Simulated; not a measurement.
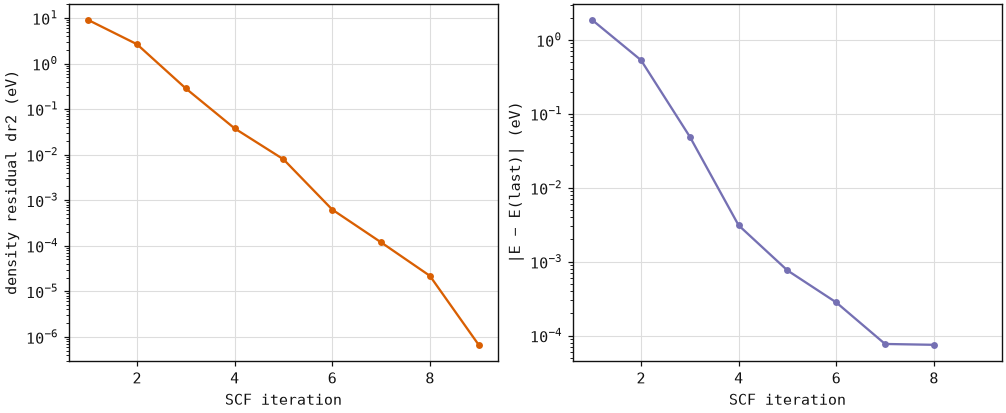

The plot shows the SCF iterations of a calculation: density residual dr2, distance of the Harris–Foulkes energy from its last value.

Zn3S2O (6 atoms in the cell), run with an electronic-structure code.

```
crystal:
  lattice:
    - [-1.8955366718, 1.8955366718, 7.8880800853]
    - [1.8955366718, -1.8955366718, 7.8880800853]
    - [1.8955366718, 1.8955366718, -7.8880800853]
  atoms:
    - { symbol: Zn, position: [0.6853496765, 0.6853496765, 0.0] }
    - { symbol: Zn, position: [0.3146503235, 0.3146503235, 0.0] }
    - { symbol: Zn, position: [0.0, 0.0, 0.0] }
    - { symbol: S, position: [0.4070190661, 0.9070190661, 0.5] }
    - { symbol: S, position: [0.0929809339, 0.5929809339, 0.5] }
    - { symbol: O, position: [0.75, 0.25, 0.5] }
basis:
  ecutwfc: 420
  xc_grid: 3
kpoints:
  mp_grid: { grid: [10, 10, 10] }
hamiltonian:
  xc: pbe
  pseudopotentials: { kind: paw_fr }
scf:
  occupations: { method: gaussian, width: 0.02 }
  mixing: { preconditioner: kerker_dos }
output:
  forces: true
  eigenvalues: true
  stress: true
magnetization:
  noncollinear: true
  spin_orbit: true
```

Run as:
```bash
dft run input.yaml --threads 4 --pin off --max-ram 8192MiB --backend cpu --events-out ev --progress --plain --runs-dir out
```

### Did the calculation converge?

It was still iterating, at step 9, when the time limit ended it. The residual is still falling at the last step (down to 7 × 10⁻⁷).

### What is the residual at the start and at the end?

It starts near 9 and ends near 7 × 10⁻⁷ eV.

The run behind this (6 atoms in its input) was stopped at its time limit after 58 s of wall time on 4 threads of Arm Neoverse V2, with a peak memory of 1.7 GiB. The host was shared, and the program was a development build.
